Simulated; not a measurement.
# Pulling apart: apex to apex contact, between Al (111) faces with adatoms, part 2 of 6

Wanted: the geometry, energy and conductance at each step of a pull.

DFT PBE, plane waves, PAW; relaxation of a junction, electrodes held but for their tips (the session's first sound run).

So far. Step 2 (Relaxation of the scattering region, displacement 0 Å): The largest force component on a free atom ends at 0.009 eV/Å, under the limit of 0.05. The apex atoms end 2.59 Å apart.

### 3. Transmission between the leads, displacement 0 Å

This step: DFT PBE, plane waves, PAW; transmission of a junction between electrodes.

The cell is now read as a scatterer between two semi-infinite leads, named by two sites one period apart. The scattering states in its self-consistent potential are matched to the leads' states at each energy. A mesh across the current samples the surface zone of the faces.

Contents of input.yaml:

```yaml
crystal:
  lattice:
    - [8.570134188, 0.0, 0.0]
    - [4.285067094, 7.4219539206, 0.0]
    - [0.0, 0.0, 16.2394614693]
  atoms:
    - { symbol: Al, position: [0.8333333333, 0.8333333333, 0.0] }
    - { symbol: Al, position: [0.833333333, 0.166666667, 0.0] }
    - { symbol: Al, position: [0.833333333, 0.5, 0.0] }
    - { symbol: Al, position: [0.166666667, 0.833333333, 0.0] }
    - { symbol: Al, position: [0.1666666667, 0.1666666667, 0.0] }
    - { symbol: Al, position: [0.166666667, 0.5, 0.0] }
    - { symbol: Al, position: [0.5, 0.833333333, 0.0] }
    - { symbol: Al, position: [0.5, 0.166666667, 0.0] }
    - { symbol: Al, position: [0.5, 0.5, 0.0] }
    - { symbol: Al, position: [0.9444444443, 0.9444444443, 0.143631308] }
    - { symbol: Al, position: [0.944444444, 0.277777778, 0.143631308] }
    - { symbol: Al, position: [0.9444444443, 0.6111111113, 0.143631308] }
    - { symbol: Al, position: [0.277777778, 0.944444444, 0.143631308] }
    - { symbol: Al, position: [0.277777778, 0.277777778, 0.143631308] }
    - { symbol: Al, position: [0.277777778, 0.611111111, 0.143631308] }
    - { symbol: Al, position: [0.6111111113, 0.9444444443, 0.143631308] }
    - { symbol: Al, position: [0.611111111, 0.277777778, 0.143631308] }
    - { symbol: Al, position: [0.611111111, 0.611111111, 0.143631308] }
    - { symbol: Al, position: [0.0555555557, 0.0555555557, 0.287262615] }
    - { symbol: Al, position: [0.0555555557, 0.3888888887, 0.287262615] }
    - { symbol: Al, position: [0.055555556, 0.722222222, 0.287262615] }
    - { symbol: Al, position: [0.3888888887, 0.0555555557, 0.287262615] }
    - { symbol: Al, position: [0.388888889, 0.388888889, 0.287262615] }
    - { symbol: Al, position: [0.388888889, 0.722222222, 0.287262615] }
    - { symbol: Al, position: [0.722222222, 0.055555556, 0.287262615] }
    - { symbol: Al, position: [0.722222222, 0.388888889, 0.287262615] }
    - { symbol: Al, position: [0.722222222, 0.722222222, 0.287262615] }
    - { symbol: Al, position: [0.5, 0.5, 0.4202209734] }
    - { symbol: Al, position: [0.5, 0.5, 0.5797790266] }
    - { symbol: Al, position: [0.277777778, 0.277777778, 0.712737385] }
    - { symbol: Al, position: [0.277777778, 0.611111111, 0.712737385] }
    - { symbol: Al, position: [0.277777778, 0.944444444, 0.712737385] }
    - { symbol: Al, position: [0.611111111, 0.277777778, 0.712737385] }
    - { symbol: Al, position: [0.611111111, 0.611111111, 0.712737385] }
    - { symbol: Al, position: [0.6111111113, 0.9444444443, 0.712737385] }
    - { symbol: Al, position: [0.944444444, 0.277777778, 0.712737385] }
    - { symbol: Al, position: [0.9444444443, 0.6111111113, 0.712737385] }
    - { symbol: Al, position: [0.9444444443, 0.9444444443, 0.712737385] }
    - { symbol: Al, position: [0.388888889, 0.388888889, 0.856368692] }
    - { symbol: Al, position: [0.388888889, 0.722222222, 0.856368692] }
    - { symbol: Al, position: [0.3888888887, 0.0555555557, 0.856368692] }
    - { symbol: Al, position: [0.722222222, 0.388888889, 0.856368692] }
    - { symbol: Al, position: [0.722222222, 0.722222222, 0.856368692] }
    - { symbol: Al, position: [0.722222222, 0.055555556, 0.856368692] }
    - { symbol: Al, position: [0.0555555557, 0.3888888887, 0.856368692] }
    - { symbol: Al, position: [0.055555556, 0.722222222, 0.856368692] }
    - { symbol: Al, position: [0.0555555557, 0.0555555557, 0.856368692] }
kpoints:
  mp_grid: { grid: [4, 4, 1] }
scf:
  occupations: { method: fermi_dirac, width: 0.1 }
hamiltonian:
  xc: pbe
output:
  transmission: { leads: [[38, 8]], e_range: [-0.5, 0.5], de: 0.035, kmesh: [4, 4] }
  write_potential: true
  write_density: true
  volumetric_format: npy
```

On the command line:

```console
> dft run input.yaml --threads 16 --pin off --max-ram 61440MiB --backend cuda --events-out ev --progress --plain --runs-dir out --max-vram 78GiB
```

Numbers of over 12 decimals in the logs are rounded to 6 here.

What it wrote:

```text
[...]
GPU FFT provider: cuFFT
GPU libraries: cuBLAS 13.8.1, cuFFT 12.4.0, cuSOLVER 12.3.2
[...]
Crystal: 47 atoms, lattice volume = 1032.946 Å³
Basis set: ecut = 420 eV, 20209 PW (Γ)
Bands: 118, of which v1, the nominal top of the filled ones, is band 71 counted from 1 (70 counted from 0)
Symmetry: 12 space group operations
[...]
k-points: 4 of 16
[...]
GPU buffer pool allocated for 432000 grid points (all kernels)
[...]
SCF iter   1: F=—  HF=-25255.595125 eV  |F-HF|=—  |Δ(HF+E_count)|=         —  Δρ=2.22e-3  dr2=4.67e-1  ethr=1.77e-3  ⟨swp⟩=9.2  Hψ=2783  notcnv=0  defer=9
[...]
SCF iter   7: F=-25255.564405 eV  HF=-25255.564405 eV  |F-HF|=2.98e-10  |Δ(HF+E_count)|=   6.27e-8  Δρ=6.02e-7  dr2=7.46e-9  ethr=7.09e-11  ⟨swp⟩=20.2  Hψ=1875  notcnv=0
SCF 1 converged in 7 iterations: F = -25255.564405 eV  dr2 = 7.46e-9
[...]
transmission: 18 of 84 steps passed
transmission: 30 of 84 steps passed
[...]
transmission: 84 of 84 steps passed
WARN: The input density's exchange-correlation potential varies sharply where the density is thin. Do not read a vacuum level from v_tot or v_xc, or from such a field of the output density. On a cell that repeats whose density bears no net charge and no dipole along the vacuum's axis use v_es (v_loc + v_h of the components); under efield.dipole_correction with no amplitude use v_es + v_field, which holds any external [...]
SCF converged after 7 iterations
Free energy (F): -25255.564405 eV
[...]
Internal energy: -25254.896624 eV  (E = F + TS)
E sigma→0 (E₀):  -25255.230515 eV
Entropy (-TS):   -0.667782 eV (-14.208 meV/atom)
Fermi energy:    4.999472 eV
[...]
--- Band table (eV) ---
  k-point 0: bands = [... 67 lower, 4.4909, 4.6133, 4.7262, 4.7757, 4.7757, 5.0565, 5.0565, 5.0886, ... 43 higher]
  k-point 1: bands = [... 67 lower, 4.5375, 4.6114, 4.7425, 5.0163, 5.0419, 5.1360, 5.1616, 5.1794, ... 43 higher]
  k-point 2: bands = [... 67 lower, 4.7399, 4.9939, 5.0559, 5.1289, 5.1814, 5.2628, 5.4276, 5.6739, ... 43 higher]
  k-point 3: bands = [... 67 lower, 4.7706, 4.8822, 4.9099, 5.1174, 5.1908, 5.2008, 5.4699, 5.4850, ... 43 higher]
--- Transmission ---
  basis      : 559 plane waves across, 21 finite elements along
  points     : 4, standing for a mesh of 4 x 4
  on the GPU : 4 of these points
  filling    : by the input's occupations and mesh, since the crystals that have channels conduct as metals do. If one of these is a semiconductor, that mesh has misplaced its level
  energies   : 29 from -0.500000 to 0.480000 eV about the Fermi level, 0.035000 eV apart; the leads are filled to 0.000000 eV, and channels, transmission and decay are at -0.010000 eV
  crystal 0  : Al9, at the sites [38, 8], period 2.3325 Å, over 11.66 Å; its Hamiltonian steps by up to 49.2 meV: too much for a lead, lay more layers or, if its atoms are ordered, name the step of that order
    offset         : up to 0.0000 Å between an atom of the period and one for which it stands
    filled         : 28.9 meV over the level at which it is neutral
    channels       : 1.206250e1 a spin
    conductance    : 1.4644e15 S/m² at 300 K; may be off by some 0.1 % by where its bands' edges are placed, 37.3 % from the k-mesh, 0.0 % from the distance to neutral
  junction   : crystal 0 to crystal 0, 0.47 to 14.38 Å
    transmission   : 1.170590e0 a spin
    conductance    : 1.4489e14 S/m² at 300 K (8.5612e13 on every other point, 1.4844e14 on every other energy)
    error estimate : 2.5 % from the energy spacing and 14.8 % from band edges of the leads and from resonances (wavevectors taken as independent; lower de), 73.5 % from the k-mesh, 21.9 % from the steps of its leads' Hamiltonians or their offsets (lay more layers), 0.6 % from the distance to neutral
    resistance     : 6.2194e-3 Ω µm² beyond half of each lead's own
```

The job ended after 45 s (1 × NVIDIA GB200 with 16 threads of Arm Neoverse V2, shared host; peak memory 4.8 GiB; 5.8 min of CPU time).

Numbers from this step:

* energy at zero smearing: -25255.2305 eV
* transmission at the energy nearest the Fermi level, one spin: 1.171
* step of the lead's Hamiltonian: 49.2 meV
* conductance of the junction: 1.189 G₀
* conductance of the bulk lead, a 3×3 cell, mean over the mesh: 12.02 G₀
* channels of the bulk lead, one spin, mean over the mesh: 12.06

Transmission, one spin against energy, zero at the Fermi level:

```csv
energy (eV),"transmission, one spin"
-0.500,1.11
-0.395,0.938
-0.290,1.09
-0.185,1.25
-0.115,1.51
-0.080,1.34
-0.010,1.17
0.060,1.25
0.165,1.49
0.270,1.61
0.305,1.72
0.375,1.42
0.480,1.41
```

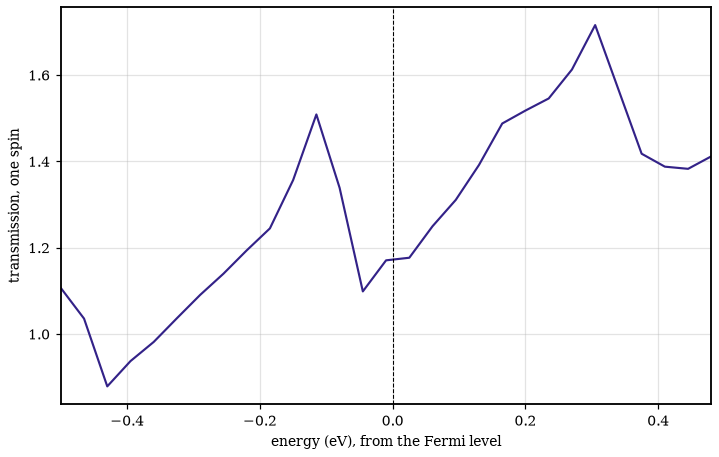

Transmission, one spin, plotted against energy.

Table of open channels of the lead, one spin by energy, zero at the Fermi level:

```
energy (eV)  open channels of the lead, one spin
     -0.500                                 10.9
     -0.430                                 10.9
     -0.360                                 10.9
     -0.290                                 11.7
     -0.185                                 12.4
     -0.115                                 11.7
     -0.045                                 12.1
     -0.010                                 12.1
      0.025                                 12.1
      0.095                                 12.1
      0.165                                 11.3
      0.270                                 12.8
      0.340                                 12.1
      0.410                                 12.3
      0.480                                 12.4
```

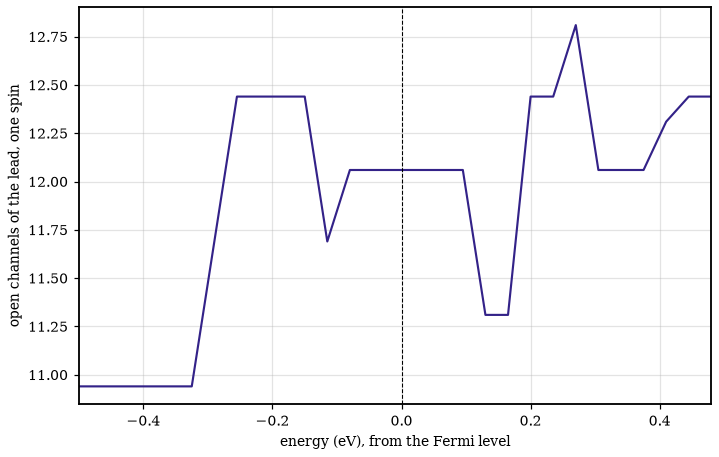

Open channels of the lead, one spin, plotted against energy.

The planar mean of the electrostatic potential energy, less the Fermi level oscillates, so the rows of the table below give means over windows of 2 Å about each position, cut where the curve ends. Its maxima inside the range that stand out by 2 % of the span (Å: eV): 1.2: -0.557, 3.5: -0.523, 8.1: 3.80, 12.7: -0.523, 15.0: -0.557. Its minima: 2.3: -7.41, 4.6: -7.36, 11.6: -7.36, 13.9: -7.41.

Planar mean of the electrostatic potential energy, less the Fermi level against z; means over each step:

| z (Å) | planar mean of the electrostatic potential energy, less the Fermi level (eV) |
| --- | --- |
| 0 | -5.28 |
| 2 | -4.98 |
| 4 | -4.41 |
| 6 | -0.0262 |
| 8 | 3.31 |
| 10 | 1.05 |
| 12 | -4.79 |
| 14 | -5.26 |
| 16 | -4.04 |

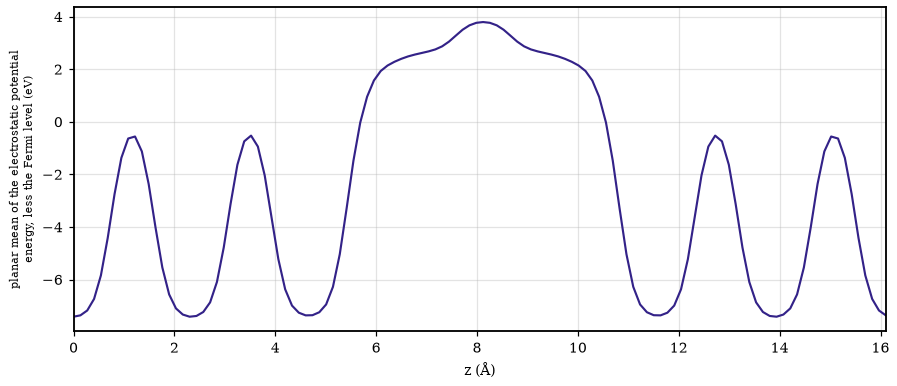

Planar mean of the electrostatic potential energy, less the Fermi level, plotted against z.

By hand: the program gives 1.4489 × 10^14 S/m² over the cell's cross-section of 63.61 Å² = 6.361 × 10^-19 m², so one cell conducts 9.216 × 10^-5 S. Divided by G0 = 2e²/h = 7.748 × 10^-5 S this is 1.19 G0, a resistance of 10.9 kΩ.

The conductance is 1.19 G₀. The lead's Hamiltonian steps by 49.2 meV, which the program calls too much for a lead. The largest term of the program's error estimate is 74 %, from the k-mesh.

### 4. Relaxation of the scattering region, displacement 0.35 Å

This step: DFT PBE, plane waves, PAW; relaxation of a junction, electrodes held but for their tips.

The electrodes are moved to a displacement of 0.35 Å, starting from the last relaxed geometry, with the added length put in thirds behind each tip atom and into one gap between the tips; the free atoms then relax.

The cell differs from the one that the last finished run ended in (c 16.239 → 16.589 Å).

Contents of input.yaml:

```yaml
crystal:
  lattice:
    - [8.570134188, 0.0, 0.0]
    - [4.285067094, 7.4219539206, 0.0]
    - [0.0, 0.0, 16.5894614693]
  atoms:
    - { symbol: Al, position: [0.833333333, 0.833333333, 0.0] }
    - { symbol: Al, position: [0.833333333, 0.166666667, 0.0] }
    - { symbol: Al, position: [0.833333333, 0.5, 0.0] }
    - { symbol: Al, position: [0.166666667, 0.833333333, 0.0] }
    - { symbol: Al, position: [0.166666667, 0.166666667, 0.0] }
    - { symbol: Al, position: [0.166666667, 0.5, 0.0] }
    - { symbol: Al, position: [0.5, 0.833333333, 0.0] }
    - { symbol: Al, position: [0.5, 0.166666667, 0.0] }
    - { symbol: Al, position: [0.5, 0.5, 0.0] }
    - { symbol: Al, position: [0.944444444, 0.944444444, 0.140601013] }
    - { symbol: Al, position: [0.944444444, 0.277777778, 0.140601013] }
    - { symbol: Al, position: [0.944444444, 0.611111111, 0.140601013] }
    - { symbol: Al, position: [0.277777778, 0.944444444, 0.140601013] }
    - { symbol: Al, position: [0.277777778, 0.277777778, 0.140601013] }
    - { symbol: Al, position: [0.277777778, 0.611111111, 0.140601013] }
    - { symbol: Al, position: [0.611111111, 0.944444444, 0.140601013] }
    - { symbol: Al, position: [0.611111111, 0.277777778, 0.140601013] }
    - { symbol: Al, position: [0.611111111, 0.611111111, 0.140601013] }
    - { symbol: Al, position: [0.055555556, 0.055555556, 0.281202026] }
    - { symbol: Al, position: [0.055555556, 0.388888889, 0.281202026] }
    - { symbol: Al, position: [0.055555556, 0.722222222, 0.281202026] }
    - { symbol: Al, position: [0.388888889, 0.055555556, 0.281202026] }
    - { symbol: Al, position: [0.388888889, 0.388888889, 0.281202026] }
    - { symbol: Al, position: [0.388888889, 0.722222222, 0.281202026] }
    - { symbol: Al, position: [0.722222222, 0.055555556, 0.281202026] }
    - { symbol: Al, position: [0.722222222, 0.388888889, 0.281202026] }
    - { symbol: Al, position: [0.722222222, 0.722222222, 0.281202026] }
    - { symbol: Al, position: [0.5, 0.5, 0.418387841] }
    - { symbol: Al, position: [0.5, 0.5, 0.581612159] }
    - { symbol: Al, position: [0.277777778, 0.277777778, 0.718797974] }
    - { symbol: Al, position: [0.277777778, 0.611111111, 0.718797974] }
    - { symbol: Al, position: [0.277777778, 0.944444444, 0.718797974] }
    - { symbol: Al, position: [0.611111111, 0.277777778, 0.718797974] }
    - { symbol: Al, position: [0.611111111, 0.611111111, 0.718797974] }
    - { symbol: Al, position: [0.611111111, 0.944444444, 0.718797974] }
    - { symbol: Al, position: [0.944444444, 0.277777778, 0.718797974] }
    - { symbol: Al, position: [0.944444444, 0.611111111, 0.718797974] }
    - { symbol: Al, position: [0.944444444, 0.944444444, 0.718797974] }
    - { symbol: Al, position: [0.388888889, 0.388888889, 0.859398987] }
    - { symbol: Al, position: [0.388888889, 0.722222222, 0.859398987] }
    - { symbol: Al, position: [0.388888889, 0.055555556, 0.859398987] }
    - { symbol: Al, position: [0.722222222, 0.388888889, 0.859398987] }
    - { symbol: Al, position: [0.722222222, 0.722222222, 0.859398987] }
    - { symbol: Al, position: [0.722222222, 0.055555556, 0.859398987] }
    - { symbol: Al, position: [0.055555556, 0.388888889, 0.859398987] }
    - { symbol: Al, position: [0.055555556, 0.722222222, 0.859398987] }
    - { symbol: Al, position: [0.055555556, 0.055555556, 0.859398987] }
kpoints:
  mp_grid: { grid: [2, 2, 1] }
scf:
  occupations: { method: fermi_dirac, width: 0.1 }
hamiltonian:
  xc: pbe
relax:
  constraints:
    - { sites: [0, 1, 2, 3, 4, 5, 6, 7, 8, 9, 10, 11, 12, 13, 14, 15, 16, 17, 18, 19, 20, 21, 22, 23, 24, 25, 26, 29, 30, 31, 32, 33, 34, 35, 36, 37, 38, 39, 40, 41, 42, 43, 44, 45, 46] }
  f_tol: 0.05
  max_steps: 45
```

What it wrote:

```text
[...]
GPU FFT provider: cuFFT
GPU libraries: cuBLAS 13.8.1, cuFFT 12.4.0, cuSOLVER 12.3.2
[...]
Crystal: 47 atoms, lattice volume = 1055.208 Å³
Basis set: ecut = 420 eV, 20593 PW (Γ), exchange–correlation on 120×120×240 points (8 copies of the dense FFT grid, shifted against one another)
Bands: 118, of which v1, the nominal top of the filled ones, is band 71 counted from 1 (70 counted from 0)
[...]
- { symbol: Al, position: [0.166667, 0.166667, 0.0] }
    - { symbol: Al, position: [0.166667, 0.500000, 0.0] }
    - { symbol: Al, position: [0.500000, 0.833333, 0.0] }
    - { symbol: Al, position: [0.500000, 0.166667, 0.0] }
[...]
- { symbol: Al, position: [0.722222222, 0.055555556, 0.859398987] }
    - { symbol: Al, position: [0.055556, 0.388889, 0.859398987] }
    - { symbol: Al, position: [0.055556, 0.722222, 0.859398987] }
    - { symbol: Al, position: [0.055556, 0.055556, 0.859398987] }
[key lines of the parts left out:]
SCF converged after 5 iterations
Free energy (F): -25256.358829 eV
Fermi energy:    4.857769 eV
```

Elapsed: 1.4 s, on 1 × NVIDIA GB200 with 16 threads; peak memory 1.2 GiB; 2.9 s of CPU time.

Relaxation path:

```csv
step,energy less that of the first step (eV),largest force component (eV/Å)
1,0.0000,0.0933
2,-0.0010,0.0016
```

Forces are held to the 12 operations that the run works with; a distortion that breaks them can't arise in this run.

The atoms that moved most (Å):

```
atom     dx     dy      dz  length
Al29  0.000  0.000   0.011   0.011
Al28  0.000  0.000  -0.011   0.011
```

By hand: the energy changes by +0.1108 eV over 0.35 Å, a mean force of 0.317 eV/Å × 1.602 = 0.51 nN, on the relaxations' thin mesh.

The largest force component on a free atom ends at 0.002 eV/Å, under the limit of 0.05. The apex atoms end 2.73 Å apart.

(Continued in part 3 of 6.)

[Logs are printed without paths, hosts, clocks, repeated set-up lines and the standing remarks that a program may print on its own settings, such as how far it seeks lower states.]

[Hosts, paths, dates, database ids (printed as entryN), source tags and the programs' standing remarks are cut or masked in the printed files.]
